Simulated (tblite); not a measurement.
**Polarizability calculation, with input and output: PF₅**

System: PF₅.
Method: IPEA1-xTB, R-SCC (tblite 0.8.0).

The geometry comes from this level: GFN2-xTB.

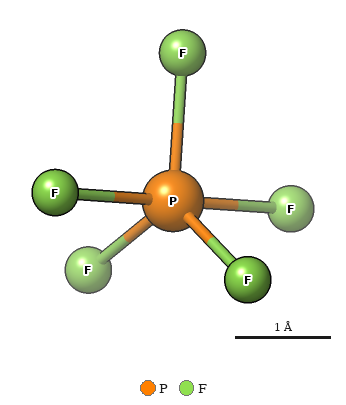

*The structure as given in the input (ball-and-stick view, seen at a tilt).*

Bond lengths as drawn: F–P 1.56 to 1.59 Å.

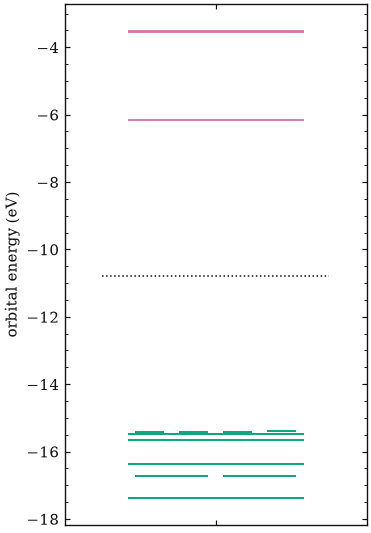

*Orbital energies near the frontier; the dotted line parts filled from empty levels, and levels within 0.02 eV of each other stand side by side.*

Highest filled −15.40 eV, lowest empty −6.15 eV, 9.25 eV apart.

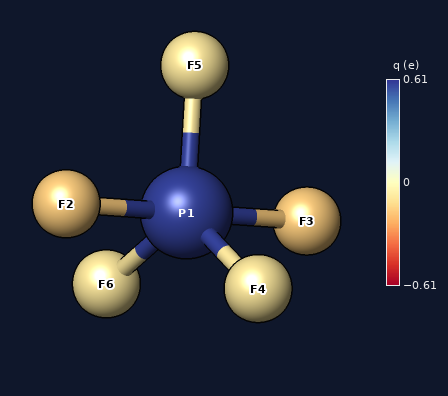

*Mulliken charges, as the colour of each atom (ball-and-stick view, seen at a tilt; atoms are numbered from 1 in the order of the input).*

By element: P +0.58 and F −0.17 to −0.08 e.

The input and output of the run follow.

### Input (run.py)
```python
import json
import numpy as np
from tblite.interface import Calculator
from tblite.library import ffi
from tblite.interface import symbols_to_numbers

symbols = list(map(str, np.loadtxt("molecule.xyz", skiprows=2, usecols=0, dtype=str, ndmin=1)))
numbers = np.array(symbols_to_numbers(symbols))
positions = np.loadtxt("molecule.xyz", skiprows=2, usecols=(1, 2, 3), ndmin=2) / 0.529177210903

def dipole(field):
    calculator = Calculator("IPEA1-xTB", numbers, positions, charge=0, uhf=0)
    calculator.set("verbosity", 0)
    calculator.set("accuracy", 0.01)
    calculator.add("electric-field", ffi.new("double[3]", list(field)))
    return calculator.singlepoint()

F = 0.001  # field step, atomic units
wfn = dipole([0.0, 0.0, 0.0])
alpha = np.array([(dipole(F * v).get('dipole') - dipole(-F * v).get('dipole')) / (2 * F) for v in np.eye(3)])
print(f"E = {wfn.get('energy'):.8f} Eh")
print("polarizability tensor (bohr^3)")
for row in alpha:
    print("".join(f"{v:12.4f}" for v in row))
w = np.linalg.eigvalsh((alpha + alpha.T) / 2)
print("principal values", np.round(w, 3), " isotropic %.3f" % w.mean())
out = {k: np.asarray(wfn.get(k)).tolist() for k in ("energy", "gradient", "charges", "dipole", "orbital-energies", "orbital-occupations")}
out.update(symbols=symbols, positions=(positions * 0.529177210903).tolist(), alpha=alpha.tolist())
json.dump(out, open("results.json", "w"))
```

### File molecule.xyz
```
6

P     -0.000180    -0.000220    -0.000370
F     -0.017350    -0.004100     1.588810
F      0.017120     0.007050    -1.588900
F      1.559220     0.009170     0.017210
F     -0.790080     1.344790    -0.002840
F     -0.768720    -1.356690    -0.013910
```

Launch command:
```bash
python run.py
```

### Output
```
E = -29.64251580 Eh
polarizability tensor (bohr^3)
     13.3715     -0.0127      0.0141
     -0.0127     13.3791      0.0127
      0.0141      0.0127     12.1457
principal values [12.145 13.362 13.388]  isotropic 12.965
```

### Key numbers

| quantity | value |
| --- | --- |
| outcome | converged |
| total energy | −29.642516 hartree |
| basis functions | 34 |
| largest force | 1.333 eV/Å |
| HOMO | −15.40 eV |
| LUMO | −6.15 eV |
| dipole moment | 0.01 D |
| hardware | 1 thread of Arm Neoverse V1, 24 GiB of memory available, shared host |
| peak memory | 0.069 GiB |

### Remarks

Settings chosen away from the usual ones: field.

Cost: the tblite run behind this (6 atoms in its input) took 0.18 s (wall time) on one thread of Arm Neoverse V1. The machine was shared with other jobs.
